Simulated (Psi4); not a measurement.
# C5H6S (3-methylthiophene) at DSD-PBEP86/cc-pVDZ (density fitting for correlation)

What is the energy change on altering one bond length of C5H6S (3-methylthiophene) at DSD-PBEP86/cc-pVDZ (density fitting for correlation)? 

Program for the calculation: Psi4 1.11.

5 further runs of the same task are left out: 3 that didn't finish, 2 set aside as unsound or not needed.

## Step 1: The molecule

The species is C5H6S (12 atoms), meant as a singlet with charge 0. As SMILES, `Cc1ccsc1`. The shape is that of a PBE0-D4/def2-TZVP optimisation.

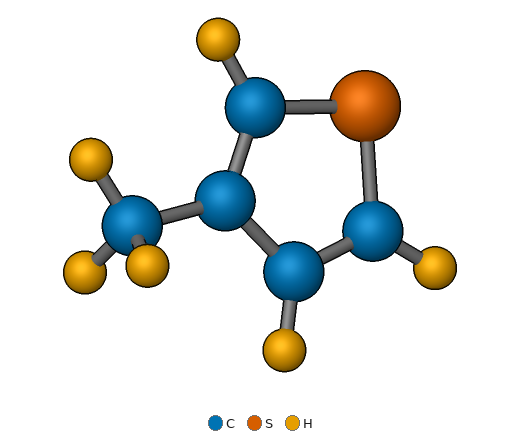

Viewed from a chosen angle; carbon blue, sulfur orange, hydrogen amber.

## Step 2: A single-point energy at DSD-PBEP86/cc-pVDZ (density fitting for correlation)

The input, job.py:

```python
import psi4

psi4.set_memory('1600 MB')
psi4.set_num_threads(1)
psi4.set_output_file('c5h6s.out', False)

mol = psi4.geometry("""
0 1
C     -1.05703721    -1.11750844     2.88854087
C     -0.30027748     0.04947303     0.43357876
C      1.46523695    -1.04651143    -1.27305180
C      1.84686714     0.37344768    -3.38468846
S      0.06937185     3.05942880    -3.33115252
C     -1.20112882     2.29356060    -0.46795288
H     -2.43808685     0.04975649     3.87726447
H     -1.89295756    -2.98523815     2.60030094
H      0.57494917    -1.36268151     4.13232081
H      2.41180076    -2.82867434    -0.93199403
H      3.07690877    -0.02016338    -4.96321449
H     -2.55570341     3.53511066     0.42002943
units au
symmetry c1
no_reorient
no_com
""")

options = {'basis': 'cc-pVDZ', 'reference': 'rks', 'puream': True, 'e_convergence': 1e-09, 'd_convergence': 1e-08, 'scf_type': 'pk', 'dft_radial_points': 99, 'dft_spherical_points': 590, 'num_frozen_docc': 10}
psi4.set_options(options)

E, wfn = psi4.energy("dsd-pbep86", return_wfn=True)
print('E =', round(E, 9))
for k, v in sorted(psi4.core.scalar_variables().items()):
    print(f'{k:45s} {v:18.10f}')
```

Launch:

```console
$ python job.py
```

c5h6s.out:

```text
[...]
  Running in c1 symmetry.
[...]
  Nuclear repulsion =  271.800942765975321
[...]
  Multiplicity = 1
[...]
  Nalpha       = 26
  Nbeta        = 26
[...]
    Number of basis functions: 118
[...]
   @RKS iter   1:  -590.96591533955439    1.68502e-02   4.68836e-03 DIIS/ADIIS
[...]
   @RKS iter  13:  -591.15601307349334   -3.63798e-12   5.48713e-09 DIIS
[...]
    Orbital Energies [Eh]
    ---------------------
    Doubly Occupied:
       1A    -90.896520     2A    -10.889827     3A    -10.883034
       4A    -10.872292     5A    -10.864454     6A    -10.863897
       7A     -8.629039     8A     -6.404254     9A     -6.402132
      10A     -6.399902    11A     -1.081810    12A     -0.946298
      13A     -0.898649    14A     -0.834763    15A     -0.701709
      16A     -0.669880    17A     -0.611236    18A     -0.529766
      19A     -0.529722    20A     -0.509439    21A     -0.475921
      22A     -0.464147    23A     -0.463072    24A     -0.425189
      25A     -0.308365    26A     -0.294300
[...]
  @RKS Final Energy:  -591.15601307349334
   => Energetics <=
    Nuclear Repulsion Energy =            271.8009427659753214
    One-Electron Energy =               -1349.0409171732135292
    Two-Electron Energy =                 501.7618274256894324
    DFT Exchange-Correlation Energy =     -15.6778660919446402
    Empirical Dispersion Energy =           0.0000000000000000
    VV10 Nonlocal Energy =                  0.0000000000000000
    Total Energy =                       -591.1560130734933409
[...]
 Multipole Moments:
 ------------------------------------------------------------------------------------
     Multipole            Electronic (a.u.)      Nuclear  (a.u.)        Total (a.u.)
 ------------------------------------------------------------------------------------
 L = 1.  Multiply by 2.5417464519 to convert [e a0] to [Debye]
 Dipole X            :         -4.7931979            4.8088240            0.0156261
 Dipole Y            :        -48.9256083           48.6537392           -0.2718691
 Dipole Z            :         59.2463446          -58.9851742            0.2611703
 Magnitude           :                                                    0.3773154
[...]
```

Standard output:

```text
E = -591.583420525
CURRENT ENERGY                                   -591.5834205248
CURRENT REFERENCE ENERGY                         -591.1560130735
DD SOLVATION ENERGY                                 0.0000000000
DFT FUNCTIONAL TOTAL ENERGY                      -591.1560130735
DFT TOTAL ENERGY                                 -591.5834205248
DFT VV10 ENERGY                                     0.0000000000
DFT XC ENERGY                                     -15.6778660919
DOUBLE-HYBRID CORRECTION ENERGY                    -0.4274074513
DSD-PBEP86 DOUBLE-HYBRID CORRECTION ENERGY         -0.4274074513
DSD-PBEP86 TOTAL ENERGY                          -591.5834205248
GRID ELECTRONS ALPHA                               25.9999988788
GRID ELECTRONS BETA                                25.9999988788
GRID ELECTRONS TOTAL                               51.9999977575
NUCLEAR REPULSION ENERGY                          271.8009427660
ONE-ELECTRON ENERGY                             -1349.0409171732
PCM POLARIZATION ENERGY                             0.0000000000
PE ENERGY                                           0.0000000000
SCF ITERATION ENERGY                             -591.1560130735
SCF ITERATIONS                                     13.0000000000
SCF TOTAL ENERGY                                 -591.1560130735
TWO-ELECTRON ENERGY                               501.7618274257
XC GRID RADIAL POINTS                              99.0000000000
XC GRID SPHERICAL POINTS                          590.0000000000
XC GRID TOTAL POINTS                           650262.0000000000
```

Run time: 36 s. Hardware: 1 thread of Intel Xeon 6975P-C (Granite Rapids), shared host; peak memory 0.82 GiB.

## Step 3: The distorted shape at the same level

The input, run_ase.py:

```python
import numpy as np
from ase.calculators.psi4 import Psi4
from ase import Atoms

mol = Atoms(['C', 'C', 'C', 'C', 'S', 'C', 'H', 'H', 'H', 'H', 'H', 'H'], positions=[
    [-1.340453, -0.341412, 2.530935],
    [-0.939993, 0.276128, 1.231825],
    [-0.005723, -0.303842, 0.328715],
    [0.196227, 0.447568, -0.788715],
    [-0.744383, 1.868928, -0.760385],
    [-1.416703, 1.463648, 0.754755],
    [-2.071273, 0.276278, 3.054145],
    [-1.782803, -1.329772, 2.378405],
    [-0.476843, -0.471152, 3.189115],
    [0.495177, -1.246922, 0.509195],
    [1.628230, -0.010670, -2.626420],
    [-2.133513, 2.120648, 1.224655],
])
calc = Psi4(atoms=mol, method='dsd-pbep86', basis='cc-pVDZ', memory='1600MB', num_threads=1, charge=0, multiplicity=1, label='calc')
calc.psi4.set_options({'puream': True, 'e_convergence': 1e-09, 'd_convergence': 1e-08, 'scf_type': 'pk', 'dft_radial_points': 99, 'dft_spherical_points': 590, 'num_frozen_docc': 10})
mol.calc = calc

print(f'energy: {mol.get_potential_energy():.6f} eV')
```

Launch:

```console
$ python run_ase.py
```

calc.dat:

```text
[...]
  Running in c1 symmetry.
[...]
  Nuclear repulsion =  267.820069747123739
[...]
  Multiplicity = 1
[...]
  Nalpha       = 26
  Nbeta        = 26
[...]
    Number of basis functions: 118
[...]
   @RKS iter   1:  -590.63574422937381    1.84999e-02   5.31368e-03 DIIS/ADIIS
[...]
   @RKS iter  14:  -590.93978293235989   -8.41283e-12   8.84667e-09 DIIS
[...]
    Orbital Energies [Eh]
    ---------------------
    Doubly Occupied:
       1A    -90.912978     2A    -10.954108     3A    -10.894777
       4A    -10.885968     5A    -10.879643     6A    -10.872177
       7A     -8.644671     8A     -6.419969     9A     -6.417703
      10A     -6.415231    11A     -1.094455    12A     -0.954184
      13A     -0.906537    14A     -0.838868    15A     -0.686745
      16A     -0.675574    17A     -0.590272    18A     -0.538367
      19A     -0.534070    20A     -0.491914    21A     -0.483892
      22A     -0.475368    23A     -0.437064    24A     -0.340664
      25A     -0.319662    26A     -0.305054
[...]
  @RKS Final Energy:  -590.93978293235989
   => Energetics <=
    Nuclear Repulsion Energy =            267.8200697471237390
    One-Electron Energy =               -1340.4509774025302704
    Two-Electron Energy =                 497.3044052774764623
    DFT Exchange-Correlation Energy =     -15.6132805544297160
    Empirical Dispersion Energy =           0.0000000000000000
    VV10 Nonlocal Energy =                  0.0000000000000000
    Total Energy =                       -590.9397829323598899
[...]
 Multipole Moments:
 ------------------------------------------------------------------------------------
     Multipole            Electronic (a.u.)      Nuclear  (a.u.)        Total (a.u.)
 ------------------------------------------------------------------------------------
 L = 1.  Multiply by 2.5417464519 to convert [e a0] to [Debye]
 Dipole X            :         -0.2398092           -0.0387740           -0.2785832
 Dipole Y            :          4.8707509           -5.0443933           -0.1736425
 Dipole Z            :         -4.7367153            5.3710667            0.6343514
 Magnitude           :                                                    0.7142562
[...]
```

On the terminal:

```text
energy: -16092.609996 eV
```

Run time: 36 s. Hardware: 1 thread of Intel Xeon 6975P-C (Granite Rapids), shared host; peak memory 0.85 GiB.

## Step 4: Results

At DSD-PBEP86/cc-pVDZ (density fitting for correlation), 10 core orbitals frozen:

| quantity | value |
| --- | --- |
| first shape: total energy | -591.58342 Eh |
| first shape: HOMO energy (SCF part's orbitals) | -8.01 eV |
| first shape: LUMO energy (SCF part's orbitals) | 2.16 eV |
| first shape: HOMO–LUMO gap (SCF part's orbitals) | 10.17 eV |
| distorted shape: total energy | -591.39251 Eh |
| distorted shape: HOMO energy (SCF part's orbitals) | -8.30 eV |
| distorted shape: LUMO energy (SCF part's orbitals) | -1.77 eV |
| distorted shape: HOMO–LUMO gap (SCF part's orbitals) | 6.53 eV |
| energy change with the C4–H11 bond stretched from 1.079 to 2.374 Å | 5.195 eV |

What this shows: With the C4–H11 bond stretched from 1.079 to 2.374 Å the energy rises by 5.19 eV (501 kJ/mol). The first shape isn't relaxed at this level, so the change isn't measured from a minimum. A restricted reference can't describe the breaking bond well at this length.
